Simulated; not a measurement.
## Single-point calculation of GaCl2

GaCl2, multiplicity 2, computed with r2SCAN/def2-SVP, UKS.

The geometry was optimised with PBE0/def2-SVP.

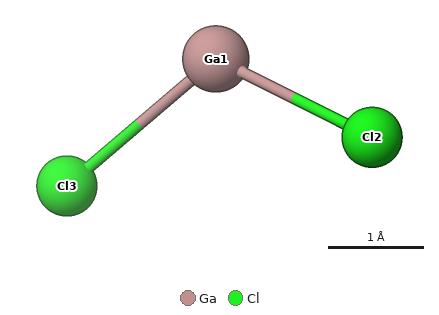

*The structure (ball-and-stick view, seen at a tilt; atoms are numbered from 1 in the order of the input). Sticks mark near contacts.*

Bond lengths as drawn: Cl–Ga 2.17 Å.

Input file
```yaml
crystal:
  periodic: [false, false, false]
  atoms:
    - {symbol: Ga, position_ang: [-0.184528, 0.267086, -0.423862]}
    - {symbol: Cl, position_ang: [-1.767471, -0.544239, -1.667172]}
    - {symbol: Cl, position_ang: [0.598799, 2.236654, -0.889666]}
basis:
  gaussian: {orbitals: def2-SVP}
magnetization: {spin_polarized: true, initial_magnetization: 1}
hamiltonian: {xc: r2scan}
```

Run on 1 thread of Arm Neoverse V2, 112 GiB of memory available, shared host.

Launch command:
```bash
dft run run.yaml --threads 1 --pin off --max-ram 3480MiB --events-out events.jsonl --progress --plain --runs-dir runs
```

The program's output
```
Functional definition: r2SCAN
  name "r2SCAN"
  parameter k0 = 0.174
  parameter k1 = 0.065
  parameter a1 = 4.9479
  exchange = r2scan_x(k0 = k0, k1 = k1, a1 = a1)
  correlation = r2scan_c
745 factors; their error is unknown
mean field evaluation 1: about -77408.1846 eV, gradient 1.7e1 eV
mean field evaluation 2: about -77405.6909 eV, gradient 3.0e1 eV
mean field evaluation 4: about -77409.3136 eV, gradient 6.3e-1 eV
mean field evaluation 8: about -77409.2675 eV, gradient 1.8e-2 eV
mean field -77409.26747559 eV, -2844.7381098421 hartree, gradient 3.2e-5 eV, S^2 0.753806; 0 other end points of the search recorded, 0 dependent functions left out
reference -77409.26748653 eV, -2844.7381102438 hartree; 33, 32 occupied and 35, 36 virtual orbitals, 745 factors
Total energy: -77409.26748653 eV, -2844.7381102438 hartree
```

Results in brief

- outcome: converged
- total energy: −2844.738110 hartree
- basis functions: 68
- ⟨S²⟩: 0.754
- SCF solution under orbital rotations: stable
- wall time: 6 s
- peak memory: 0.15 GiB
